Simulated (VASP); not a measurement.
# ZnS (F-43m): a series in biaxial strain in the (111) plane

How do the elastic response and the band edges of ZnS follow biaxial strain in the (111) plane?

Main program and level: VASP 6.6.1; LDA; plane waves and PAW (Zn, S), in the first sound run; inputs show where later runs differ.

### Step 1. Starting point

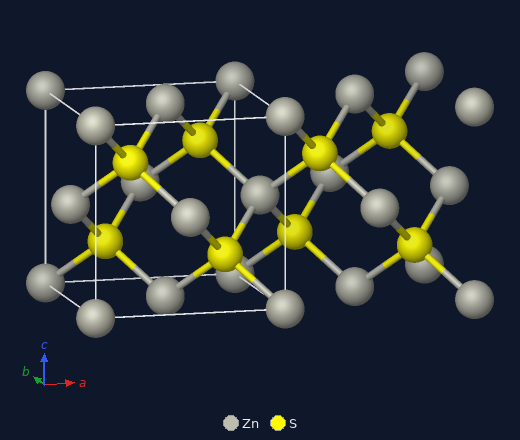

The cell as given, slightly off an axis (zinc light grey, sulfur yellow). 2×1×1 cells are drawn. This picture shows the conventional cell, with its axes. Bonds to atoms that aren't drawn are left out. Some periodic images of atoms are drawn too.

### Step 2. Relax the crystal, LDA

The series starts from the cell that this level prefers, so that zero strain is near zero stress.

This step took 2 runs in a row; the last is shown.

Level: LDA; plane waves and PAW (Zn, S).

The input, INCAR:

```
SYSTEM = ZnS
PREC = Accurate
ENCUT = 450
EDIFF = 1E-07
NELM = 120
ISMEAR = 0
SIGMA = 0.02
LREAL = .FALSE.
ALGO = Normal
GGA = CA
NBANDS = 15
LASPH = .TRUE.
LORBIT = 11
LWAVE = .FALSE.
LCHARG = .FALSE.
KPAR = 16
IBRION = 2
NSW = 40
ISIF = 3
EDIFFG = -0.005
POTIM = 0.4
```

The input, POSCAR:

```
ZnS
1.0
    0.0000000000      2.6503118738      2.6503118738
    2.6503118738      0.0000000000      2.6503118738
    2.6503118738      2.6503118738      0.0000000000
Zn S
1 1
Direct
    0.0000000000      0.0000000000      0.0000000000
    0.2500000000      0.2500000000      0.2500000000
```

The input, KPOINTS:

```
Automatic mesh
0
Gamma
10 10 10
0 0 0
```

PAW data sets: Zn and S (LDA family, release 64).

Run with:

```console
mpirun -np 16 vasp_std
```

Log:

```text
[banner, memory and clock lines left out]
running   16 mpi-ranks, on    1 nodes
[...]
|                                                                             |
|           W    W    AA    RRRRR   N    N  II  N    N   GGGG   !!!           |
|           W    W   A  A   R    R  NN   N  II  NN   N  G    G  !!!           |
|           W    W  A    A  R    R  N N  N  II  N N  N  G       !!!           |
|           W WW W  AAAAAA  RRRRR   N  N N  II  N  N N  G  GGG   !            |
|           WW  WW  A    A  R   R   N   NN  II  N   NN  G    G                |
|           W    W  A    A  R    R  N    N  II  N    N   GGGG   !!!           |
|                                                                             |
|     For optimal performance we recommend to set                             |
|       NCORE = 2 up to number-of-cores-per-socket                            |
|     NCORE specifies how many cores store one orbital (NPAR=cpu/NCORE).      |
|     This setting can greatly improve the performance of VASP for DFT.       |
[...]
|     Unfortunately you need to use the default for GW and RPA                |
|     calculations (for HF NCORE is supported but not extensively tested      |
|     yet).                                                                   |
|                                                                             |

 LDA part: xc-table for (Slater(with rela. corr.)+CA(PZ))
 , standard interpolation
 POSCAR, INCAR and KPOINTS ok, starting setup
[...]
entering main loop
       N       E                     dE             d eps       ncg     rms          rms(c)
DAV:   1     0.844924030625E+02    0.84492E+02   -0.83039E+03  1417   0.133E+03
DAV:   2    -0.297509783239E+01   -0.87468E+02   -0.82414E+02  1599   0.256E+02
DAV:   3    -0.858274073883E+01   -0.56076E+01   -0.55833E+01  1753   0.659E+01
DAV:   4    -0.864432556638E+01   -0.61585E-01   -0.61569E-01  1669   0.714E+00
[...]
DAV:  11    -0.820746683210E+01    0.32619E-05   -0.10281E-05  2185   0.683E-02    0.404E-03
DAV:  12    -0.820746695401E+01   -0.12191E-06   -0.12543E-06  1697   0.113E-02    0.155E-03
DAV:  13    -0.820746695555E+01   -0.15443E-08   -0.39806E-08  1062   0.174E-03
   1 F= -.82074670E+01 E0= -.82074670E+01  d E =-.820747E+01
[...]
reached required accuracy - stopping structural energy minimisation
```

Wall time 7.8 s (16 MPI ranks of Intel Xeon Platinum 8259CL at 2.50GHz (Skylake/Cascade Lake), shared host); peak memory 2.5 GiB; 71 s of CPU time.

The logs omit lines about the potential files and the build; timing stands in the text.

Parts of OUTCAR (step 2):

```text
  Total       -0.0065099     -0.0065099     -0.0065099     -0.0000000     -0.0000000      0.0000000
  in kB       -0.2801341     -0.2801341     -0.2801341     -0.0000000     -0.0000000      0.0000000
  external PRESSURE =      -0.2801341 kB  Pullay stress =       0.0000000 kB

 POSITION                                       TOTAL-FORCE (eV/Angst)
 -----------------------------------------------------------------------------------
      0.00000      0.00000      0.00000         0.000000      0.000000      0.000000
      1.32516      1.32516      1.32516        -0.000000     -0.000000     -0.000000
 -----------------------------------------------------------------------------------
    total drift:                                0.000001      0.000001      0.000001

  FREE ENERGIE OF THE ION-ELECTRON SYSTEM (eV)
  ---------------------------------------------------
  free  energy   TOTEN  =        -8.2074669555 eV

  energy  without entropy=       -8.2074669555  energy(sigma->0) =       -8.20746696

 reached required accuracy - stopping structural energy minimisation

[... 3 further parts left out ...]
[key lines of the parts left out:]
E-fermi :   2.5842
```

This run gave:

| Property | Result |
| --- | --- |
| energy(sigma→0) of the program | -8.2075 eV |
| stress, compression positive | -0.03 along [111], -0.03 across it (mean), GPa |
| volume | 37.232 Å³ |
| ionic steps | 1 |

### Step 3. Strain along the normal, LDA

One member in full: the plane is strained by 0.5 %, and the strain along the normal is moved by secant steps until the normal stress is under 0.012 GPa or five steps are spent; the atoms relax at each step.

This step took 4 runs, each at a new trial strain with the atoms of the one before; the last is shown.

Level: LDA; plane waves and PAW (Zn, S); cell typed or built by script.

Edit INCAR of step 2 so:

```diff
@@ -15,7 +15,7 @@
 LCHARG = .FALSE.
-KPAR = 16
-IBRION = 2
-NSW = 40
-ISIF = 3
-EDIFFG = -0.005
-POTIM = 0.4
+KPAR = 4
+IBRION = 1
+NSW = 25
+ISIF = 2
+EDIFFG = -0.004
+POTIM = 0.3
```

The input, POSCAR:

```
ZnS
1.0
   -0.0151726330      2.6483908000      2.6483908000
    2.6483908000     -0.0151726330      2.6483908000
    2.6483908000      2.6483908000     -0.0151726330
Zn S
1 1
Direct
    0.9994469330      0.9994469330      0.9994469330
    0.2505530670      0.2505530670      0.2505530670
```

KPOINTS is that of step 2.

Run with:

```console
mpirun -np 4 vasp_std
```

Log:

```text
[banner, memory and clock lines left out]
running    4 mpi-ranks, on    1 nodes
[...]
LDA part: xc-table for (Slater(with rela. corr.)+CA(PZ))
 , standard interpolation
 POSCAR, INCAR and KPOINTS ok, starting setup
[...]
entering main loop
       N       E                     dE             d eps       ncg     rms          rms(c)
DAV:   1     0.822879880592E+02    0.82288E+02   -0.84084E+03  3504   0.132E+03
DAV:   2    -0.331261475115E+01   -0.85601E+02   -0.80978E+02  3886   0.252E+02
DAV:   3    -0.858628268010E+01   -0.52737E+01   -0.52495E+01  4376   0.636E+01
DAV:   4    -0.864203634322E+01   -0.55754E-01   -0.55742E-01  4180   0.680E+00
[...]
DAV:  11    -0.820661074735E+01    0.33126E-05   -0.10121E-05  5465   0.677E-02    0.379E-03
DAV:  12    -0.820661087195E+01   -0.12460E-06   -0.12640E-06  4145   0.106E-02    0.138E-03
DAV:  13    -0.820661087105E+01    0.90404E-09   -0.36152E-08  2741   0.154E-03
   1 F= -.82066109E+01 E0= -.82066109E+01  d E =-.820661E+01
 BRION: g(F)=  0.242E-06 g(S)=  0.000E+00
 reached required accuracy - stopping structural energy minimisation
```

It took 26 s on 4 MPI ranks; peak memory 0.66 GiB.

From OUTCAR (step 3):

```text
  Total       -0.1351749     -0.1351749     -0.1351749      0.0679105      0.0679105      0.0679105
  in kB       -5.7798210     -5.7798210     -5.7798210      2.9037219      2.9037219      2.9037219
  external PRESSURE =      -5.7798210 kB  Pullay stress =       0.0000000 kB

 POSITION                                       TOTAL-FORCE (eV/Angst)
 -----------------------------------------------------------------------------------
      5.27869      5.27869      5.27869         0.001181      0.001181      0.001181
      1.32332      1.32332      1.32332        -0.001181     -0.001181     -0.001181
 -----------------------------------------------------------------------------------
    total drift:                                0.000323      0.000323      0.000323

  FREE ENERGIE OF THE ION-ELECTRON SYSTEM (eV)
  ---------------------------------------------------
  free  energy   TOTEN  =        -8.2066108710 eV

  energy  without entropy=       -8.2066108710  energy(sigma->0) =       -8.20661087

[... 1 part as in an earlier step ...]

[... 3 further parts left out ...]
[key lines of the parts left out:]
E-fermi :   2.5641
```

Read from the output:

* energy(sigma→0) of the program: -8.2066 eV
* stress, compression positive: 0.00 along [111], -0.87 across it (mean), GPa
* ionic steps: 1

### Step 4. Band edges, HSE06

Short lines in KPOINTS_OPT sample the zone centre along and across the axis, for masses, and the other valleys.

Level: HSE06; plane waves and PAW (Zn, S); cell typed or built by script.

The input, INCAR:

```
SYSTEM = ZnS
PREC = Accurate
ENCUT = 450
EDIFF = 1E-06
NELM = 100
ISMEAR = 0
SIGMA = 0.02
LREAL = .FALSE.
ALGO = Normal
LHFCALC = .TRUE.
AEXX = 0.25
GGA = PE
HFSCREEN = 0.2
LASPH = .TRUE.
NBANDS = 14
PRECFOCK = Fast
LWAVE = .FALSE.
LCHARG = .FALSE.
KPAR = 4
```

POSCAR is that of step 3.

The input, KPOINTS:

```
Automatic mesh
0
Gamma
5 5 5
0 0 0
```

The input, KPOINTS_OPT:

```
Line mode
6
Line-mode
Reciprocal
  0.00000000   0.00000000   0.00000000
  0.02426586   0.02426586   0.02426586

  0.00000000   0.00000000   0.00000000
 -0.01498781   0.01498781  -0.00000000

  0.31000000   0.31000000   0.00000000
  0.50000000   0.50000000   0.00000000

  0.00000000   0.31000000   0.31000000
  0.00000000   0.50000000   0.50000000

  0.45000000   0.45000000   0.45000000
  0.50000000   0.50000000   0.50000000

  0.45000000   0.00000000   0.00000000
  0.50000000   0.00000000   0.00000000

  0.42500000   0.42500000   0.00000000
  0.42487926   0.44607522   0.02107522

  0.50000000   0.50000000   0.50000000
  0.48501219   0.51498781   0.50000000
```

Run with:

```console
mpirun -np 4 vasp_std
```

Log:

```text
[banner, memory and clock lines left out]
running    4 mpi-ranks, on    1 nodes
[...]
|                                                                             |
|               ----> ADVICE to this user running VASP <----                  |
|                                                                             |
|     You enforced a specific xc type in the INCAR file but a different       |
|     [... a line on the potential file left out ...]
|     I HOPE YOU KNOW WHAT YOU ARE DOING!                                     |
|                                                                             |

 LDA part: xc-table for (Slater+PW92), standard interpolation
 found WAVECAR, reading the header
 POSCAR, INCAR and KPOINTS ok, starting setup
[...]
reading WAVECAR
 the WAVECAR file was read successfully
 initial charge from wavefunction
 entering main loop
       N       E                     dE             d eps       ncg     rms          rms(c)
DAV:   1    -0.841444609251E+01   -0.84144E+01   -0.12773E+00   692   0.359E+01    0.308E+00
DAV:   2    -0.836587368386E+01    0.48572E-01   -0.31301E-01   658   0.130E+01    0.211E+00
DAV:   3    -0.836422781688E+01    0.16459E-02   -0.32314E-02   682   0.335E+00    0.147E+00
DAV:   4    -0.836369774063E+01    0.53008E-03   -0.32012E-03   640   0.794E-01    0.911E-01
[...]
DAV:   8    -0.836349222544E+01    0.76070E-05   -0.41393E-06   628   0.158E-02    0.880E-02
DAV:   9    -0.836349012906E+01    0.20964E-05   -0.11936E-06   446   0.982E-03    0.470E-02
DAV:  10    -0.836348933796E+01    0.79110E-06   -0.56113E-07   446   0.693E-03
   1 F= -.83634893E+01 E0= -.83634893E+01  d E =-.941897E-13
 Start KPOINTS_OPT (optional k-point list driver)
k-point batch [1-19\48]
       N       E                     dE             ncg
DAV:   1     0.761066475673E+03   -0.32868E+04      532
DAV:   2    -0.131736340428E+04   -0.20784E+04      574
DAV:   3    -0.148411889469E+04   -0.16676E+03      610
DAV:   4    -0.148770115788E+04   -0.35823E+01      688
DAV:   5    -0.148774088709E+04   -0.39729E-01      724
DAV:   6    -0.148774162666E+04   -0.73957E-03      718
DAV:   7    -0.148774164612E+04   -0.19462E-04      664
DAV:   8    -0.148774164667E+04   -0.54528E-06      536
[...]
k-point batch [39-48\48]
       N       E                     dE             ncg
DAV:   1     0.554142970611E+04   -0.54311E+04      280
DAV:   2     0.444147905301E+04   -0.11000E+04      298
DAV:   3     0.436337919091E+04   -0.78100E+02      346
DAV:   4     0.436184088016E+04   -0.15383E+01      370
DAV:   5     0.436182224759E+04   -0.18633E-01      358
DAV:   6     0.436182189878E+04   -0.34881E-03      340
DAV:   7     0.436182189026E+04   -0.85186E-05      340
DAV:   8     0.436182189004E+04   -0.21860E-06      260
```

It took 4.3 min on 4 MPI ranks; peak memory 1.1 GiB.

Parts of OUTCAR (step 4):

```text
  LATTYP: Found a trigonal (rhomboedric) cell.
 ALAT       =     3.7454209200
 COS(alpha) =     0.4942628880

 Subroutine GETGRP returns: Found  6 space group operations
 (whereof  6 operations were pure point group operations)

The static configuration has the point symmetry C_3v.

 Found     19 irreducible k-points:

   k-points           NKPTS =     19   k-points in BZ     NKDIM =    125   number of bands    NBANDS=     14

   dimension x,y,z NGX =    28 NGY =   28 NGZ =   28
   dimension x,y,z NGXF=    56 NGYF=   56 NGZF=   56

   ENCUT  =  450.0 eV  33.07 Ry    5.75 a.u.   6.48  6.48  6.48*2*pi/ulx,y,z

   NELECT =      18.0000    total number of electrons

  exchange ACFDT corr.  =         0.00000000  see jH, gK, PRB 81, 115126

 E-fermi :   2.0674

 k-point     1 :       0.0000    0.0000    0.0000
  band No.  band energies     occupation
    ...
      5      -5.6326      2.00000
      6      -5.6326      2.00000
      7       1.9254      2.00000
      8       1.9254      2.00000
      9       1.9764      2.00000
     10       5.5416      0.00000
     11       9.5594      0.00000
     12       9.5594      0.00000
     13       9.6877      0.00000
     14      15.1959      0.00000

 k-point     2 :       0.2000    0.0000    0.0000
  band No.  band energies     occupation
    ...
      5      -5.6347      2.00000
      6      -5.6335      2.00000
      7      -0.4557      2.00000
      8       1.5454      2.00000
      9       1.5898      2.00000
     10       6.8021      0.00000
     11       9.8456      0.00000
     12      10.1471      0.00000
     13      10.2339      0.00000
     14      14.2078      0.00000

 POSITION                                       TOTAL-FORCE (eV/Angst)
 -----------------------------------------------------------------------------------
      5.27869      5.27869      5.27869        -0.003095     -0.003095     -0.003095
      1.32332      1.32332      1.32332         0.003095      0.003095      0.003095
 -----------------------------------------------------------------------------------
    total drift:                                0.000099      0.000197      0.000197

  FREE ENERGIE OF THE ION-ELECTRON SYSTEM (eV)
  ---------------------------------------------------
  free  energy   TOTEN  =        -8.3634893380 eV

  energy  without entropy=       -8.3634893380  energy(sigma->0) =       -8.36348934

[... 1 part as in an earlier step ...]

[... 7 further parts left out ...]
```

This run gave:

- energy(sigma→0) of the program: -8.3635 eV

(Part 1 of 2 ends here.)

[Lines on the potential files, build, host, timing and source positions are cut from VASP's logs without a mark.]

[Logs are printed without paths, hosts, clocks, repeated set-up lines and the standing remarks that a program may print on its own settings, such as how far it seeks lower states.]

[Hosts, paths, dates, database ids (printed as entryN), source tags and the programs' standing remarks are cut or masked in the printed files.]

[In band tables of VASP the shares of atoms and orbitals are scaled to a sum of 1 inside the atoms' spheres.]
